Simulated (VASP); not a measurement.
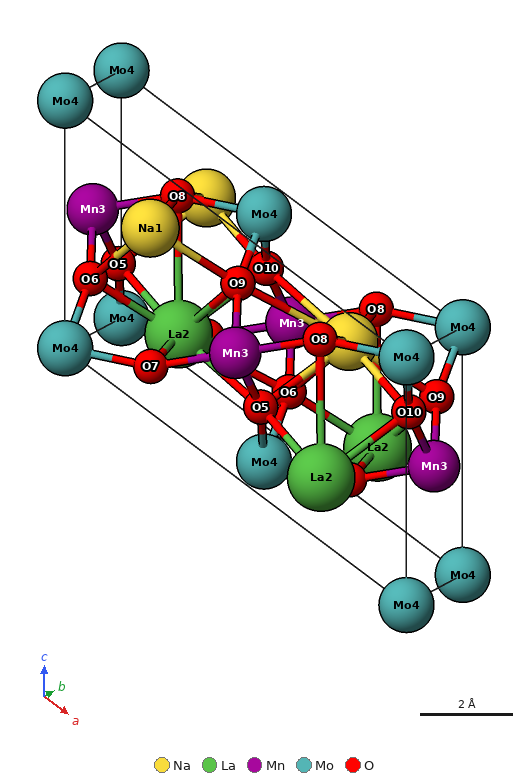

**Figure 1.** The input geometry (ball-and-stick view of the cell 2 times as large as that of the calculation, set on its symmetry axes, seen slightly off an axis; atoms are numbered from 1 in the order of the input). An atom can appear more than once, as a periodic image.

**Potential calculation, with input and output: NaLaMnMoO$_{6}$ (part 1 of 3)**

The run: potential calculation of NaLaMnMoO$_{6}$ (Cm, 10 atoms in the cell). Method and program: Kohn-Sham DFT of a periodic cell, PBE, VASP PAW PBE potentials, recommended, spin-polarised (VASP 6.6.1).

The structure was built on a prototype by a generator; it need not be a known phase.

OSZICAR
```
N       E                     dE             d eps       ncg     rms          rms(c)
DAV:   1     0.107300395646E+04    0.10730E+04   -0.39727E+04 16990   0.234E+03
DAV:   2     0.131313776878E+03   -0.94169E+03   -0.86316E+03 14254   0.568E+02
DAV:   3    -0.741860436013E+02   -0.20550E+03   -0.19305E+03 17322   0.228E+02
DAV:   4    -0.942918880014E+02   -0.20106E+02   -0.19492E+02 21965   0.739E+01
DAV:   5    -0.954807300143E+02   -0.11888E+01   -0.11410E+01 24654   0.147E+01    0.573E+01
RMM:   6    -0.869608248225E+02    0.85199E+01   -0.20695E+02 22863   0.708E+01    0.468E+01
RMM:   7    -0.786649270967E+02    0.82959E+01   -0.44660E+01 21934   0.342E+01    0.192E+01
RMM:   8    -0.790046321360E+02   -0.33971E+00   -0.10260E+01 22765   0.143E+01    0.998E+00
RMM:   9    -0.785395391272E+02    0.46509E+00   -0.39249E+00 24085   0.998E+00    0.704E+00
RMM:  10    -0.785206074425E+02    0.18932E-01   -0.13637E+00 23848   0.492E+00    0.289E+00
[... 46 further cycles ...]
RMM:  57    -0.786492865935E+02    0.72914E-05   -0.19733E-05 16197   0.340E-02    0.886E-02
RMM:  58    -0.786492808457E+02    0.57478E-05   -0.30562E-05 16550   0.341E-02    0.761E-02
RMM:  59    -0.786492743548E+02    0.64909E-05   -0.30905E-05 17767   0.364E-02    0.583E-02
RMM:  60    -0.786492700444E+02    0.43104E-05   -0.32104E-05 18061   0.376E-02    0.391E-02
RMM:  61    -0.786492677936E+02    0.22508E-05   -0.17754E-05 16586   0.369E-02    0.239E-02
RMM:  62    -0.786492675927E+02    0.20091E-06   -0.21510E-05 16176   0.362E-02    0.148E-02
RMM:  63    -0.786492662824E+02    0.13103E-05   -0.72764E-07 15365   0.318E-02    0.137E-02
RMM:  64    -0.786492640232E+02    0.22592E-05    0.50644E-06 14105   0.288E-02    0.147E-02
RMM:  65    -0.786492611832E+02    0.28399E-05    0.12681E-05 12971   0.263E-02    0.164E-02
RMM:  66    -0.786492606346E+02    0.54866E-06    0.67881E-06 13620   0.275E-02
   1 F= -.78649261E+02 E0= -.78634034E+02  d E =-.304528E-01  mag=     1.9790
```

Parts of OUTCAR
```
PREC = Accurate
   ENCUT = 520
   EDIFF = 1E-6
   ISMEAR = -1
   LREAL = F
   LASPH = T
   NELM = 120
   ISIF = 2
   ISPIN = 2
   LORBIT = 11
   GGA = PE

 ion  position               nearest neighbor table
   1  0.250  0.250  0.745-
   2  0.751  0.751  0.257-   8 2.43   9 2.54  10 2.54   6 2.55   5 2.55   7 2.76   7 2.76   4 3.33
                             3 3.33   3 3.34   3 3.34   4 3.35   4 3.35   4 3.37   3 3.39
   3  0.499  0.499  0.499-   7 1.94   6 1.94   5 1.94   9 1.94  10 1.94   8 1.95   2 3.33   2 3.34
                             2 3.34   2 3.39
   4  0.001  0.001  0.001-   7 1.96   6 1.97   5 1.97   9 1.97  10 1.97   8 1.98   2 3.33   2 3.35
                             2 3.35   2 3.37
   5  0.285  0.781  0.285-   3 1.94   4 1.97   2 2.55
   6  0.781  0.285  0.285-   3 1.94   4 1.97   2 2.55
   7  0.252  0.252  0.188-   3 1.94   4 1.96   2 2.76   2 2.76
   8  0.748  0.748  0.811-   3 1.95   4 1.98   2 2.43
   9  0.219  0.714  0.715-   3 1.94   4 1.97   2 2.54
  10  0.714  0.219  0.715-   3 1.94   4 1.97   2 2.54

  LATTYP: Found a base centered monoclinic cell.
 ALAT       =     9.4448408812
 B/A-ratio  =     0.5795502612
 C/A-ratio  =     0.5806930802
 COS(beta)  =    -0.5790860831

  Lattice vectors:

 A1 = (   4.7224200000,  -2.7368800000,   0.0020400000)
 A2 = (   4.7224200000,   2.7368800000,   0.0020400000)
 A3 = (  -3.1779600000,   0.0000000000,   4.4700000000)

Analysis of symmetry for initial positions (statically):
=====================================================================
 Subroutine PRICEL returns:
 Original cell was already a primitive cell.

 Routine SETGRP: Setting up the symmetry group for a
 base centered monoclinic supercell.

 Subroutine GETGRP returns: Found  2 space group operations
 (whereof  2 operations were pure point group operations)
 out of a pool of  4 trial point group operations.

The static configuration has the point symmetry C_1h.

Analysis of symmetry for dynamics (positions and initial velocities):
=====================================================================
 Subroutine PRICEL returns:
 Original cell was already a primitive cell.

 Routine SETGRP: Setting up the symmetry group for a
 base centered monoclinic supercell.

 Subroutine GETGRP returns: Found  2 space group operations
 (whereof  2 operations were pure point group operations)
 out of a pool of  4 trial point group operations.

The dynamic configuration has the point symmetry C_1h.

Analysis of structural, dynamic, and magnetic symmetry:
=====================================================================
 Subroutine PRICEL returns:
 Original cell was already a primitive cell.

 Routine SETGRP: Setting up the symmetry group for a
 base centered monoclinic supercell.

 Subroutine GETGRP returns: Found  2 space group operations
 (whereof  2 operations were pure point group operations)
 out of a pool of  4 trial point group operations.

The overall configuration has the point symmetry C_1h.

 Subroutine INISYM returns: Found  2 space group operations
 (whereof  2 operations are pure point group operations),
 and found     1 'primitive' translations

----------------------------------------------------------------------------------------

                                     Primitive cell

  volume of cell :     115.5823

  direct lattice vectors                    reciprocal lattice vectors
     4.722420000 -2.736880000  0.002040000     0.105845411 -0.182689778  0.075251115
     4.722420000  2.736880000  0.002040000     0.105845411  0.182689778  0.075251115
    -3.177960000  0.000000000  4.470000000    -0.000096611  0.000000000  0.223644961

  length of vectors
     5.458183485  5.458183485  5.484553743     0.224146239  0.224146239  0.223644982

  position of ions in fractional coordinates (direct lattice)
     0.250210000  0.250210000  0.744590000
     0.751170000  0.751170000  0.257070000
     0.499180000  0.499180000  0.499170000
     0.001100000  0.001100000  0.001140000
     0.285030000  0.781060000  0.285200000
     0.781060000  0.285030000  0.285200000
     0.251870000  0.251870000  0.187750000
     0.747770000  0.747770000  0.811240000
     0.218830000  0.714070000  0.715250000
     0.714070000  0.218830000  0.715250000

  ion indices of the primitive-cell ions
   primitive index   ion index
                 1           1
                 2           2
                 3           3
                 4           4
                 5           5
                 6           6
                 7           7
                 8           8
                 9           9
                10          10

----------------------------------------------------------------------------------------

 KPOINTS: Automatic mesh

Automatic generation of k-mesh.
 Grid dimensions read from file:
 generate k-points for:    6    6    6

 Generating k-lattice:

  Cartesian coordinates                     Fractional coordinates (reciprocal lattice)
     0.017640902 -0.030448296  0.012541852     0.166666667 -0.000000000 -0.000000000
     0.017640902  0.030448296  0.012541852    -0.000000000  0.166666667 -0.000000000
    -0.000016102  0.000000000  0.037274160     0.000000000  0.000000000  0.166666667

  Length of vectors
     0.037357706  0.037357706  0.037274164

  Shift w.r.t. Gamma in fractional coordinates (k-lattice)
     0.000000000  0.000000000  0.000000000

 Subroutine IBZKPT returns following result:
 ===========================================

 Found     68 irreducible k-points:

 Following reciprocal coordinates:
            Coordinates               Weight
  0.000000  0.000000  0.000000      1.000000
  0.166667  0.000000  0.000000      4.000000
  0.333333 -0.000000  0.000000      4.000000
  0.500000 -0.000000  0.000000      2.000000
  0.166667  0.166667  0.000000      2.000000
  0.333333  0.166667  0.000000      4.000000
  0.500000  0.166667  0.000000      4.000000
 -0.333333  0.166667 -0.000000      4.000000
 -0.166667  0.166667  0.000000      2.000000
  0.333333  0.333333  0.000000      2.000000
  0.500000  0.333333 -0.000000      4.000000
 -0.333333  0.333333  0.000000      2.000000
  0.500000  0.500000  0.000000      1.000000
  0.000000  0.000000  0.166667      2.000000
  0.166667  0.000000  0.166667      4.000000
  0.333333 -0.000000  0.166667      4.000000
  0.500000 -0.000000  0.166667      4.000000
 -0.333333 -0.000000  0.166667      4.000000
 -0.166667 -0.000000  0.166667      4.000000
  0.166667  0.166667  0.166667      2.000000
  0.333333  0.166667  0.166667      4.000000
  0.500000  0.166667  0.166667      4.000000
 -0.333333  0.166667  0.166667      4.000000
 -0.166667  0.166667  0.166667      4.000000
 [... further k-points ...]
   k-points           NKPTS =     68   k-points in BZ     NKDIM =     68   number of bands    NBANDS=     51
   number of dos      NEDOS =    301   number of ions     NIONS =     10
   total plane-waves  NPLWV =  74088
   dimension x,y,z NGX =    42 NGY =   42 NGZ =   42
   dimension x,y,z NGXF=    84 NGYF=   84 NGZF=   84
   ions per type =               1   1   1   1   6
   NGX,Y,Z   is equivalent  to a cutoff of  12.79, 12.79, 12.73 a.u.
   NGXF,Y,Z  is equivalent  to a cutoff of  25.58, 25.58, 25.46 a.u.
 SYSTEM =  unknown system
   PREC   = accura    normal or accurate (medium, high low for compatibility)
   ISTART =      0    job   : 0-new  1-cont  2-samecut
   ICHARG =      2    charge: 1-file 2-atom 10-const
   ISPIN  =      2    spin polarized calculation?
   LNONCOLLINEAR =      F non collinear calculations
   LSORBIT =      F    spin-orbit coupling
   LASPH  =      T    aspherical Exc in radial PAW
   ENCUT  =  520.0 eV  38.22 Ry    6.18 a.u.  10.15 10.15 10.20*2*pi/ulx,y,z
   NELM   =    120;   NELMIN=  2; NELMDL= -5     # of ELM steps
   EDIFF  = 0.1E-05   stopping-criterion for ELM
   LREAL  =      F    real-space projection
   EDIFFG = 0.1E-04   stopping-criterion for IOM
   NSW    =      0    number of steps for IOM
   IBRION =     -1    ionic relax: 0-MD 1-quasi-New 2-CG
   NFREE  =      0    steps in history (QN), initial steepest desc. (CG)
   ISIF   =      2    stress and relaxation
   ISYM   =      2    0-nonsym 1-usesym 2-fastsym
   POTIM  = 0.5000    time-step for ionic-motion
   TEBEG  =    0.0;   TEEND  =   0.0 temperature during run
   PSTRESS=    0.0 pullay stress
   NELECT =      81.0000    total number of electrons
   NUPDOWN=      -1.0000    fix difference up-down
   EMIN   =  10.00;   EMAX   =-10.00  energy-range for DOS
   EFERMI =   0.00;   METHOD = LEGACY
   ISMEAR =    -1;   SIGMA  =   0.05  broadening in eV -4-tet -1-fermi 0-gaus
   EFERMI_NEDOS =   21; number of points for ismear=-14 and -15
   IALGO  =     68    algorithm
   IMIX   =      4    mixing-type and parameters
     AMIX     =   0.40;   BMIX     =  1.00
     AMIX_MAG =   1.60;   BMIX_MAG =  1.00
  volume/ion in A,a.u.               =      11.56        78.00
  Fermi-wavevector in a.u.,A,eV,Ry     =   1.454140  2.747925 28.769816  2.114522
  Thomas-Fermi vector in A             =   2.571325
   LORBIT       =     11    0 simple, 1 ext, 2 COOP (PROOUT), +10 PAW based schemes
   GGA     = PE    functional components
   LHFCALC =     F    Hartree Fock is set to
   AEXX    =    0.0000 exact exchange contribution
   IVDW    =     0    specifies the selected vdW correction
   LEPSILON=     F    determine dielectric tensor
   LRPA    =     F    only Hartree local field effects (RPA)
 spin polarized calculation
 RMM-DIIS sequential band-by-band and
  energy-cutoff  :      520.00
  volume of cell :      115.58
 maximum number of plane-waves:      3130
 NGX is ok and might be reduce to    42
   NGX = 21   NGY = 21   NGZ = 21

 number of electron      81.0000004 magnetization       1.9793199

 Free energy of the ion-electron system (eV)
  ---------------------------------------------------
  ext. energy  EPLUGINS =         0.00000000
  ---------------------------------------------------
  free energy    TOTEN  =       -78.64926063 eV

  energy without entropy =      -78.61880786  energy(sigma->0) =      -78.63403425

 E-fermi :   7.7127     XC(G=0): -11.3367     alpha+bet :-14.7969

 val. band max:        7.7081182053   @ k =   0.1667   0.1667   0.5000
 cond. band min:       7.7183035430   @ k =   0.3333   0.1667   0.0000
 fundamental gap:      0.0101853377
 Fermi energy:         7.7126947826

 spin component 1

 k-point     1 :       0.0000    0.0000    0.0000
  band No.  band energies     occupation
      1     -55.1346      1.00000
      2     -42.9448      1.00000
      3     -42.9363      1.00000
      4     -42.9102      1.00000
      5     -29.2965      1.00000
      6     -29.2796      1.00000
      7     -29.2668      1.00000
      8     -24.9680      1.00000
      9     -16.0036      1.00000
     10     -15.9911      1.00000
     11     -15.9842      1.00000
     12     -12.3027      1.00000
     13     -11.6061      1.00000
     14     -11.5057      1.00000
     15     -11.1380      1.00000
     16     -10.9938      1.00000
     17     -10.9734      1.00000
     18      -8.7875      1.00000
     19      -8.7774      1.00000
     20      -8.5835      1.00000
     21       0.0828      1.00000
     22       0.3082      1.00000
     23       0.3256      1.00000
     24       1.1014      1.00000
     25       1.1627      1.00000
     26       1.2014      1.00000
     27       2.3179      1.00000
     28       2.3615      1.00000
     29       2.3882      1.00000
     30       3.7409      1.00000
     31       3.8812      1.00000
     32       3.9375      1.00000
     33       4.5020      1.00000
     34       4.7205      1.00000
     35       4.7553      1.00000
     36       4.7699      1.00000
     37       4.7796      1.00000
     38       4.8716      1.00000
     39       5.0483      1.00000
     40       5.2391      1.00000
     41       5.4107      1.00000
     42       7.1237      0.99999
     43       7.3533      0.99924
     44       8.6042      0.00000
     45       9.9035      0.00000
     46      10.0324      0.00000
     47      10.0741      0.00000
     48      10.1149      0.00000
     49      10.1893      0.00000
```

The VASP run behind this (10 atoms in its input) took 19 min on 4 MPI ranks of Intel Xeon Platinum 8488C (Sapphire Rapids). Launch command: `mpirun -np 4 vasp_std > vasp.out`. The host was shared with other jobs.
